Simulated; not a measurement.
# Molecular dynamics of ZnH₂ClOF (part 1 of 5)

System: ZnH₂ClOF.
Method: RHF/def2-SVP.

It belongs to a series of runs on one base structure; here: dynamics from the highest image of the converged band.

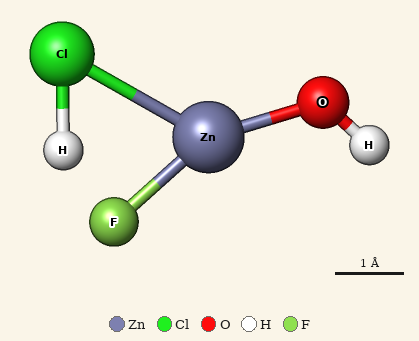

*The structure as given in the input (ball-and-stick view, seen on its broad side). Sticks mark near contacts.*

Bond lengths as drawn: Cl–H 1.43 Å, Cl–Zn 2.52 Å, F–Zn 1.88 Å, H–O 0.94 Å and O–Zn 1.78 Å.

## Input
```yaml
crystal:
  periodic: [false, false, false]
  atoms:
    - { symbol: Zn, position_ang: [-0.260539, 0.023726, -0.091006] }
    - { symbol: Cl, position_ang: [1.885534, -1.154128, 0.501693] }
    - { symbol: O, position_ang: [-1.82484, -0.516027, -0.754674] }
    - { symbol: H, position_ang: [1.756284, 0.255093, 0.689123] }
    - { symbol: F, position_ang: [0.965303, 1.293192, 0.571438] }
    - { symbol: H, position_ang: [-2.521842, 0.098142, -0.916675] }
basis:
  gaussian: { orbitals: def2-SVP }
hamiltonian:
  xc: hf
md:
  timestep: 0.5
  n_steps: 200
  ensemble: nve
  temperature: 100.0
  initial_velocities: maxwell_boltzmann
  seed: 9362
```

Launched with:
```bash
dft run input.yaml --threads 2 --pin off --max-ram 3072MiB --backend cpu --events-out ev --progress --plain --runs-dir out
```

## Log
```
Engine: dft, x86_64-unknown-linux-gnu
Functional definition: HF
  exchange = exact_x
  correlation = 0
880 factors; integrals over basis functions are off by at most 3.2e-4 eV
mean field evaluation 1: about -65637.5561 eV, gradient 4.5e1 eV
mean field evaluation 2: about -65637.7581 eV, gradient 4.5e1 eV
mean field evaluation 4: about -65641.4613 eV, gradient 2.5e0 eV
mean field evaluation 8: about -65641.4933 eV, gradient 8.9e-2 eV
mean field -65641.49337523 eV, -2412.2803881374 hartree, gradient 4.7e-5 eV, S^2 0.000000; 0 other end points of the search recorded, 0 dependent functions left out
the calculation of the forces begins
reference -65641.49337523 eV, -2412.2803881374 hartree; 33, 33 occupied and 54, 54 virtual orbitals, 880 factors
md step     0: t =     0.00 fs  T =   100.0 K  F+E_penalty+E_count = -65641.49337523 eV  E_kin = 0.051704 eV  conserved = -65641.44167123 eV  (36 SCF iters)
these checks for a lower state are left out or cut short: starts, cluster_reference, orbital_swaps, neighbouring_geometries, increment
880 factors; integrals over basis functions are off by at most 3.1e-4 eV
mean field evaluation 16: about -65641.4929 eV, gradient 2.7e-3 eV
mean field -65641.49290279 eV, -2412.2803707756 hartree, gradient 1.0e-5 eV, S^2 0.000000; 0 other end points of the search recorded, 0 dependent functions left out
the calculation of the forces begins
reference -65641.49290279 eV, -2412.2803707756 hartree; 33, 33 occupied and 54, 54 virtual orbitals, 880 factors
md step     1: t =     0.50 fs  T =    99.1 K  F+E_penalty+E_count = -65641.49290279 eV  E_kin = 0.051215 eV  conserved = -65641.44168760 eV  (39 SCF iters)
[... from here on the SCF iterations and repeated set-up lines of each step are left out, up to the last step ...]
md step     2: t =     1.00 fs  T =    96.5 K  F+E_penalty+E_count = -65641.49159027 eV  E_kin = 0.049891 eV  conserved = -65641.44169938 eV  (39 SCF iters)
md step     3: t =     1.50 fs  T =    92.1 K  F+E_penalty+E_count = -65641.48933069 eV  E_kin = 0.047626 eV  conserved = -65641.44170455 eV  (40 SCF iters)
md step     4: t =     2.00 fs  T =    85.9 K  F+E_penalty+E_count = -65641.48612389 eV  E_kin = 0.044423 eV  conserved = -65641.44170083 eV  (39 SCF iters)
md step     5: t =     2.50 fs  T =    78.2 K  F+E_penalty+E_count = -65641.48210612 eV  E_kin = 0.040419 eV  conserved = -65641.44168693 eV  (39 SCF iters)
md step     6: t =     3.00 fs  T =    69.4 K  F+E_penalty+E_count = -65641.47756918 eV  E_kin = 0.035907 eV  conserved = -65641.44166254 eV  (40 SCF iters)
md step     7: t =     3.50 fs  T =    60.6 K  F+E_penalty+E_count = -65641.47295853 eV  E_kin = 0.031329 eV  conserved = -65641.44162967 eV  (40 SCF iters)
md step     8: t =     4.00 fs  T =    52.7 K  F+E_penalty+E_count = -65641.46883551 eV  E_kin = 0.027242 eV  conserved = -65641.44159344 eV  (39 SCF iters)
md step     9: t =     4.50 fs  T =    46.9 K  F+E_penalty+E_count = -65641.46579622 eV  E_kin = 0.024235 eV  conserved = -65641.44156153 eV  (39 SCF iters)
md step    10: t =     5.00 fs  T =    44.1 K  F+E_penalty+E_count = -65641.46435452 eV  E_kin = 0.022812 eV  conserved = -65641.44154211 eV  (40 SCF iters)
md step    11: t =     5.50 fs  T =    45.0 K  F+E_penalty+E_count = -65641.46481590 eV  E_kin = 0.023274 eV  conserved = -65641.44154201 eV  (39 SCF iters)
md step    12: t =     6.00 fs  T =    49.5 K  F+E_penalty+E_count = -65641.46717791 eV  E_kin = 0.025614 eV  conserved = -65641.44156373 eV  (39 SCF iters)
md step    13: t =     6.50 fs  T =    57.0 K  F+E_penalty+E_count = -65641.47109569 eV  E_kin = 0.029491 eV  conserved = -65641.44160432 eV  (39 SCF iters)
md step    14: t =     7.00 fs  T =    66.3 K  F+E_penalty+E_count = -65641.47593009 eV  E_kin = 0.034274 eV  conserved = -65641.44165598 eV  (39 SCF iters)
md step    15: t =     7.50 fs  T =    75.7 K  F+E_penalty+E_count = -65641.48086869 eV  E_kin = 0.039160 eV  conserved = -65641.44170825 eV  (40 SCF iters)
md step    16: t =     8.00 fs  T =    83.8 K  F+E_penalty+E_count = -65641.48508628 eV  E_kin = 0.043335 eV  conserved = -65641.44175141 eV  (39 SCF iters)
md step    17: t =     8.50 fs  T =    89.2 K  F+E_penalty+E_count = -65641.48789922 eV  E_kin = 0.046121 eV  conserved = -65641.44177808 eV  (40 SCF iters)
md step    18: t =     9.00 fs  T =    91.1 K  F+E_penalty+E_count = -65641.48888020 eV  E_kin = 0.047095 eV  conserved = -65641.44178490 eV  (61 SCF iters)
md step    19: t =     9.50 fs  T =    89.2 K  F+E_penalty+E_count = -65641.48791324 eV  E_kin = 0.046141 eV  conserved = -65641.44177225 eV  (40 SCF iters)
md step    20: t =    10.00 fs  T =    84.0 K  F+E_penalty+E_count = -65641.48519014 eV  E_kin = 0.043447 eV  conserved = -65641.44174340 eV  (40 SCF iters)
md step    21: t =    10.50 fs  T =    76.3 K  F+E_penalty+E_count = -65641.48116146 eV  E_kin = 0.039458 eV  conserved = -65641.44170327 eV  (39 SCF iters)
md step    22: t =    11.00 fs  T =    67.3 K  F+E_penalty+E_count = -65641.47645975 eV  E_kin = 0.034802 eV  conserved = -65641.44165745 eV  (40 SCF iters)
md step    23: t =    11.50 fs  T =    58.4 K  F+E_penalty+E_count = -65641.47181071 eV  E_kin = 0.030199 eV  conserved = -65641.44161149 eV  (40 SCF iters)
md step    24: t =    12.00 fs  T =    51.0 K  F+E_penalty+E_count = -65641.46794403 eV  E_kin = 0.026373 eV  conserved = -65641.44157060 eV  (40 SCF iters)
md step    25: t =    12.50 fs  T =    46.4 K  F+E_penalty+E_count = -65641.46550983 eV  E_kin = 0.023970 eV  conserved = -65641.44153951 eV  (40 SCF iters)
md step    26: t =    13.00 fs  T =    45.4 K  F+E_penalty+E_count = -65641.46500352 eV  E_kin = 0.023482 eV  conserved = -65641.44152200 eV  (39 SCF iters)
md step    27: t =    13.50 fs  T =    48.7 K  F+E_penalty+E_count = -65641.46670205 eV  E_kin = 0.025180 eV  conserved = -65641.44152160 eV  (39 SCF iters)
md step    28: t =    14.00 fs  T =    56.2 K  F+E_penalty+E_count = -65641.47061124 eV  E_kin = 0.029070 eV  conserved = -65641.44154077 eV  (39 SCF iters)
md step    29: t =    14.50 fs  T =    67.4 K  F+E_penalty+E_count = -65641.47643095 eV  E_kin = 0.034850 eV  conserved = -65641.44158048 eV  (39 SCF iters)
md step    30: t =    15.00 fs  T =    81.1 K  F+E_penalty+E_count = -65641.48354605 eV  E_kin = 0.041907 eV  conserved = -65641.44163933 eV  (39 SCF iters)
md step    31: t =    15.50 fs  T =    95.4 K  F+E_penalty+E_count = -65641.49105711 eV  E_kin = 0.049345 eV  conserved = -65641.44171229 eV  (40 SCF iters)
md step    32: t =    16.00 fs  T =   108.5 K  F+E_penalty+E_count = -65641.49786826 eV  E_kin = 0.056079 eV  conserved = -65641.44178958 eV  (40 SCF iters)
md step    33: t =    16.50 fs  T =   118.0 K  F+E_penalty+E_count = -65641.50284822 eV  E_kin = 0.060992 eV  conserved = -65641.44185612 eV  (40 SCF iters)
md step    34: t =    17.00 fs  T =   122.2 K  F+E_penalty+E_count = -65641.50506791 eV  E_kin = 0.063175 eV  conserved = -65641.44189325 eV  (39 SCF iters)
md step    35: t =    17.50 fs  T =   120.3 K  F+E_penalty+E_count = -65641.50408564 eV  E_kin = 0.062203 eV  conserved = -65641.44188292 eV  (40 SCF iters)
md step    36: t =    18.00 fs  T =   112.9 K  F+E_penalty+E_count = -65641.50020711 eV  E_kin = 0.058391 eV  conserved = -65641.44181641 eV  (39 SCF iters)
md step    37: t =    18.50 fs  T =   102.3 K  F+E_penalty+E_count = -65641.49459729 eV  E_kin = 0.052894 eV  conserved = -65641.44170292 eV  (39 SCF iters)
md step    38: t =    19.00 fs  T =    92.0 K  F+E_penalty+E_count = -65641.48911944 eV  E_kin = 0.047548 eV  conserved = -65641.44157163 eV  (40 SCF iters)
md step    39: t =    19.50 fs  T =    85.9 K  F+E_penalty+E_count = -65641.48586191 eV  E_kin = 0.044394 eV  conserved = -65641.44146743 eV  (40 SCF iters)
md step    40: t =    20.00 fs  T =    87.1 K  F+E_penalty+E_count = -65641.48645752 eV  E_kin = 0.045027 eV  conserved = -65641.44143085 eV  (40 SCF iters)
md step    41: t =    20.50 fs  T =    96.7 K  F+E_penalty+E_count = -65641.49147320 eV  E_kin = 0.049995 eV  conserved = -65641.44147868 eV  (39 SCF iters)
md step    42: t =    21.00 fs  T =   113.3 K  F+E_penalty+E_count = -65641.50016172 eV  E_kin = 0.058567 eV  conserved = -65641.44159438 eV  (40 SCF iters)
md step    43: t =    21.50 fs  T =   133.4 K  F+E_penalty+E_count = -65641.51071196 eV  E_kin = 0.068975 eV  conserved = -65641.44173671 eV  (39 SCF iters)
md step    44: t =    22.00 fs  T =   152.8 K  F+E_penalty+E_count = -65641.52087531 eV  E_kin = 0.079016 eV  conserved = -65641.44185953 eV  (39 SCF iters)
md step    45: t =    22.50 fs  T =   167.8 K  F+E_penalty+E_count = -65641.52867512 eV  E_kin = 0.086745 eV  conserved = -65641.44193041 eV  (40 SCF iters)
md step    46: t =    23.00 fs  T =   176.0 K  F+E_penalty+E_count = -65641.53291880 eV  E_kin = 0.090980 eV  conserved = -65641.44193878 eV  (39 SCF iters)
md step    47: t =    23.50 fs  T =   177.0 K  F+E_penalty+E_count = -65641.53338316 eV  E_kin = 0.091490 eV  conserved = -65641.44189292 eV  (40 SCF iters)
md step    48: t =    24.00 fs  T =   171.9 K  F+E_penalty+E_count = -65641.53070659 eV  E_kin = 0.088895 eV  conserved = -65641.44181137 eV  (39 SCF iters)
md step    49: t =    24.50 fs  T =   163.2 K  F+E_penalty+E_count = -65641.52611058 eV  E_kin = 0.084395 eV  conserved = -65641.44171563 eV  (62 SCF iters)
md step    50: t =    25.00 fs  T =   153.7 K  F+E_penalty+E_count = -65641.52107121 eV  E_kin = 0.079447 eV  conserved = -65641.44162376 eV  (40 SCF iters)
md step    51: t =    25.50 fs  T =   146.0 K  F+E_penalty+E_count = -65641.51702679 eV  E_kin = 0.075477 eV  conserved = -65641.44154953 eV  (39 SCF iters)
md step    52: t =    26.00 fs  T =   142.4 K  F+E_penalty+E_count = -65641.51515181 eV  E_kin = 0.073650 eV  conserved = -65641.44150172 eV  (40 SCF iters)
md step    53: t =    26.50 fs  T =   144.5 K  F+E_penalty+E_count = -65641.51620351 eV  E_kin = 0.074717 eV  conserved = -65641.44148622 eV  (39 SCF iters)
md step    54: t =    27.00 fs  T =   152.6 K  F+E_penalty+E_count = -65641.52042661 eV  E_kin = 0.078921 eV  conserved = -65641.44150560 eV  (40 SCF iters)
md step    55: t =    27.50 fs  T =   166.2 K  F+E_penalty+E_count = -65641.52751132 eV  E_kin = 0.085952 eV  conserved = -65641.44155961 eV  (39 SCF iters)
md step    56: t =    28.00 fs  T =   183.7 K  F+E_penalty+E_count = -65641.53660312 eV  E_kin = 0.094959 eV  conserved = -65641.44164423 eV  (40 SCF iters)
md step    57: t =    28.50 fs  T =   202.4 K  F+E_penalty+E_count = -65641.54637908 eV  E_kin = 0.104629 eV  conserved = -65641.44174988 eV  (39 SCF iters)
md step    58: t =    29.00 fs  T =   219.2 K  F+E_penalty+E_count = -65641.55521433 eV  E_kin = 0.113355 eV  conserved = -65641.44185963 eV  (40 SCF iters)
md step    59: t =    29.50 fs  T =   231.1 K  F+E_penalty+E_count = -65641.56146150 eV  E_kin = 0.119513 eV  conserved = -65641.44194865 eV  (39 SCF iters)
md step    60: t =    30.00 fs  T =   235.7 K  F+E_penalty+E_count = -65641.56384136 eV  E_kin = 0.121853 eV  conserved = -65641.44198820 eV  (39 SCF iters)
md step    61: t =    30.50 fs  T =   232.0 K  F+E_penalty+E_count = -65641.56188303 eV  E_kin = 0.119929 eV  conserved = -65641.44195411 eV  (39 SCF iters)
md step    62: t =    31.00 fs  T =   221.3 K  F+E_penalty+E_count = -65641.55627278 eV  E_kin = 0.114432 eV  conserved = -65641.44184064 eV  (39 SCF iters)
md step    63: t =    31.50 fs  T =   207.4 K  F+E_penalty+E_count = -65641.54890735 eV  E_kin = 0.107235 eV  conserved = -65641.44167250 eV  (40 SCF iters)
md step    64: t =    32.00 fs  T =   195.3 K  F+E_penalty+E_count = -65641.54248304 eV  E_kin = 0.100978 eV  conserved = -65641.44150457 eV  (40 SCF iters)
md step    65: t =    32.50 fs  T =   190.0 K  F+E_penalty+E_count = -65641.53964052 eV  E_kin = 0.098238 eV  conserved = -65641.44140271 eV  (40 SCF iters)
md step    66: t =    33.00 fs  T =   194.5 K  F+E_penalty+E_count = -65641.54196486 eV  E_kin = 0.100554 eV  conserved = -65641.44141122 eV  (39 SCF iters)
md step    67: t =    33.50 fs  T =   208.5 K  F+E_penalty+E_count = -65641.54932156 eV  E_kin = 0.107794 eV  conserved = -65641.44152783 eV  (39 SCF iters)
md step    68: t =    34.00 fs  T =   228.6 K  F+E_penalty+E_count = -65641.55989285 eV  E_kin = 0.118188 eV  conserved = -65641.44170469 eV  (39 SCF iters)
md step    69: t =    34.50 fs  T =   249.5 K  F+E_penalty+E_count = -65641.57089986 eV  E_kin = 0.129025 eV  conserved = -65641.44187466 eV  (39 SCF iters)
md step    70: t =    35.00 fs  T =   266.2 K  F+E_penalty+E_count = -65641.57962671 eV  E_kin = 0.137643 eV  conserved = -65641.44198347 eV  (40 SCF iters)
md step    71: t =    35.50 fs  T =   275.1 K  F+E_penalty+E_count = -65641.58426862 eV  E_kin = 0.142261 eV  conserved = -65641.44200804 eV  (40 SCF iters)
md step    72: t =    36.00 fs  T =   275.3 K  F+E_penalty+E_count = -65641.58431825 eV  E_kin = 0.142362 eV  conserved = -65641.44195577 eV  (40 SCF iters)
md step    73: t =    36.50 fs  T =   268.1 K  F+E_penalty+E_count = -65641.58048376 eV  E_kin = 0.138631 eV  conserved = -65641.44185231 eV  (40 SCF iters)
md step    74: t =    37.00 fs  T =   256.4 K  F+E_penalty+E_count = -65641.57431044 eV  E_kin = 0.132582 eV  conserved = -65641.44172813 eV  (39 SCF iters)
md step    75: t =    37.50 fs  T =   243.9 K  F+E_penalty+E_count = -65641.56770755 eV  E_kin = 0.126097 eV  conserved = -65641.44161027 eV  (39 SCF iters)
md step    76: t =    38.00 fs  T =   234.0 K  F+E_penalty+E_count = -65641.56251771 eV  E_kin = 0.120999 eV  conserved = -65641.44151846 eV  (39 SCF iters)
md step    77: t =    38.50 fs  T =   229.6 K  F+E_penalty+E_count = -65641.56019048 eV  E_kin = 0.118725 eV  conserved = -65641.44146552 eV  (39 SCF iters)
md step    78: t =    39.00 fs  T =   232.3 K  F+E_penalty+E_count = -65641.56156471 eV  E_kin = 0.120106 eV  conserved = -65641.44145878 eV  (40 SCF iters)
md step    79: t =    39.50 fs  T =   242.2 K  F+E_penalty+E_count = -65641.56674516 eV  E_kin = 0.125244 eV  conserved = -65641.44150084 eV  (39 SCF iters)
md step    80: t =    40.00 fs  T =   258.2 K  F+E_penalty+E_count = -65641.57506346 eV  E_kin = 0.133474 eV  conserved = -65641.44158902 eV  (40 SCF iters)
md step    81: t =    40.50 fs  T =   277.4 K  F+E_penalty+E_count = -65641.58513266 eV  E_kin = 0.143419 eV  conserved = -65641.44171337 eV  (61 SCF iters)
md step    82: t =    41.00 fs  T =   296.2 K  F+E_penalty+E_count = -65641.59502392 eV  E_kin = 0.153170 eV  conserved = -65641.44185403 eV  (40 SCF iters)
md step    83: t =    41.50 fs  T =   310.7 K  F+E_penalty+E_count = -65641.60260067 eV  E_kin = 0.160621 eV  conserved = -65641.44197930 eV  (39 SCF iters)
md step    84: t =    42.00 fs  T =   317.1 K  F+E_penalty+E_count = -65641.60602309 eV  E_kin = 0.163973 eV  conserved = -65641.44204987 eV  (40 SCF iters)
md step    85: t =    42.50 fs  T =   314.0 K  F+E_penalty+E_count = -65641.60435646 eV  E_kin = 0.162327 eV  conserved = -65641.44202948 eV  (40 SCF iters)
md step    86: t =    43.00 fs  T =   302.1 K  F+E_penalty+E_count = -65641.59810384 eV  E_kin = 0.156200 eV  conserved = -65641.44190425 eV  (40 SCF iters)
md step    87: t =    43.50 fs  T =   285.6 K  F+E_penalty+E_count = -65641.58937406 eV  E_kin = 0.147673 eV  conserved = -65641.44170125 eV  (39 SCF iters)
md step    88: t =    44.00 fs  T =   270.6 K  F+E_penalty+E_count = -65641.58142018 eV  E_kin = 0.139929 eV  conserved = -65641.44149147 eV  (40 SCF iters)
md step    89: t =    44.50 fs  T =   263.4 K  F+E_penalty+E_count = -65641.57753257 eV  E_kin = 0.136169 eV  conserved = -65641.44136405 eV  (39 SCF iters)
md step    90: t =    45.00 fs  T =   267.5 K  F+E_penalty+E_count = -65641.57968805 eV  E_kin = 0.138309 eV  conserved = -65641.44137939 eV  (39 SCF iters)
md step    91: t =    45.50 fs  T =   282.6 K  F+E_penalty+E_count = -65641.58764553 eV  E_kin = 0.146113 eV  conserved = -65641.44153288 eV  (39 SCF iters)
md step    92: t =    46.00 fs  T =   304.2 K  F+E_penalty+E_count = -65641.59901943 eV  E_kin = 0.157262 eV  conserved = -65641.44175696 eV  (39 SCF iters)
md step    93: t =    46.50 fs  T =   325.6 K  F+E_penalty+E_count = -65641.61029833 eV  E_kin = 0.168338 eV  conserved = -65641.44196058 eV  (40 SCF iters)
md step    94: t =    47.00 fs  T =   340.7 K  F+E_penalty+E_count = -65641.61823364 eV  E_kin = 0.176159 eV  conserved = -65641.44207503 eV  (40 SCF iters)
md step    95: t =    47.50 fs  T =   345.9 K  F+E_penalty+E_count = -65641.62091659 eV  E_kin = 0.178839 eV  conserved = -65641.44207712 eV  (40 SCF iters)
md step    96: t =    48.00 fs  T =   340.8 K  F+E_penalty+E_count = -65641.61817781 eV  E_kin = 0.176193 eV  conserved = -65641.44198454 eV  (39 SCF iters)
md step    97: t =    48.50 fs  T =   327.9 K  F+E_penalty+E_count = -65641.61135366 eV  E_kin = 0.169517 eV  conserved = -65641.44183680 eV  (39 SCF iters)
md step    98: t =    49.00 fs  T =   311.4 K  F+E_penalty+E_count = -65641.60269244 eV  E_kin = 0.161016 eV  conserved = -65641.44167678 eV  (39 SCF iters)
md step    99: t =    49.50 fs  T =   296.2 K  F+E_penalty+E_count = -65641.59468203 eV  E_kin = 0.153142 eV  conserved = -65641.44153982 eV  (39 SCF iters)
md step   100: t =    50.00 fs  T =   286.3 K  F+E_penalty+E_count = -65641.58947591 eV  E_kin = 0.148025 eV  conserved = -65641.44145086 eV  (40 SCF iters)
md step   101: t =    50.50 fs  T =   284.4 K  F+E_penalty+E_count = -65641.58848216 eV  E_kin = 0.147058 eV  conserved = -65641.44142430 eV  (40 SCF iters)
md step   102: t =    51.00 fs  T =   291.4 K  F+E_penalty+E_count = -65641.59212050 eV  E_kin = 0.150655 eV  conserved = -65641.44146552 eV  (40 SCF iters)
md step   103: t =    51.50 fs  T =   305.9 K  F+E_penalty+E_count = -65641.59973482 eV  E_kin = 0.158164 eV  conserved = -65641.44157086 eV  (40 SCF iters)
md step   104: t =    52.00 fs  T =   324.8 K  F+E_penalty+E_count = -65641.60966508 eV  E_kin = 0.167940 eV  conserved = -65641.44172498 eV  (40 SCF iters)
md step   105: t =    52.50 fs  T =   343.5 K  F+E_penalty+E_count = -65641.61950896 eV  E_kin = 0.177610 eV  conserved = -65641.44189885 eV  (39 SCF iters)
md step   106: t =    53.00 fs  T =   356.9 K  F+E_penalty+E_count = -65641.62660526 eV  E_kin = 0.184557 eV  conserved = -65641.44204863 eV  (39 SCF iters)
md step   107: t =    53.50 fs  T =   360.9 K  F+E_penalty+E_count = -65641.62873518 eV  E_kin = 0.186613 eV  conserved = -65641.44212208 eV  (40 SCF iters)
md step   108: t =    54.00 fs  T =   353.6 K  F+E_penalty+E_count = -65641.62492660 eV  E_kin = 0.182851 eV  conserved = -65641.44207592 eV  (40 SCF iters)
md step   109: t =    54.50 fs  T =   336.9 K  F+E_penalty+E_count = -65641.61608598 eV  E_kin = 0.174184 eV  conserved = -65641.44190202 eV  (39 SCF iters)
md step   110: t =    55.00 fs  T =   316.1 K  F+E_penalty+E_count = -65641.60506495 eV  E_kin = 0.163416 eV  conserved = -65641.44164932 eV  (39 SCF iters)
md step   111: t =    55.50 fs  T =   298.7 K  F+E_penalty+E_count = -65641.59586166 eV  E_kin = 0.154444 eV  conserved = -65641.44141808 eV  (40 SCF iters)
md step   112: t =    56.00 fs  T =   291.6 K  F+E_penalty+E_count = -65641.59207394 eV  E_kin = 0.150758 eV  conserved = -65641.44131596 eV  (63 SCF iters)
md step   113: t =    56.50 fs  T =   297.6 K  F+E_penalty+E_count = -65641.59527949 eV  E_kin = 0.153885 eV  conserved = -65641.44139452 eV  (40 SCF iters)
md step   114: t =    57.00 fs  T =   314.6 K  F+E_penalty+E_count = -65641.60426352 eV  E_kin = 0.162647 eV  conserved = -65641.44161667 eV  (40 SCF iters)
md step   115: t =    57.50 fs  T =   335.9 K  F+E_penalty+E_count = -65641.61557817 eV  E_kin = 0.173699 eV  conserved = -65641.44187945 eV  (40 SCF iters)
```

The run behind this (6 atoms in its input) took 4.4 min (wall time) on 2 threads of Intel Xeon Platinum 8488C (Sapphire Rapids), with a peak memory of 0.18 GiB. The host was shared, so the time is rough. The program was a development build.
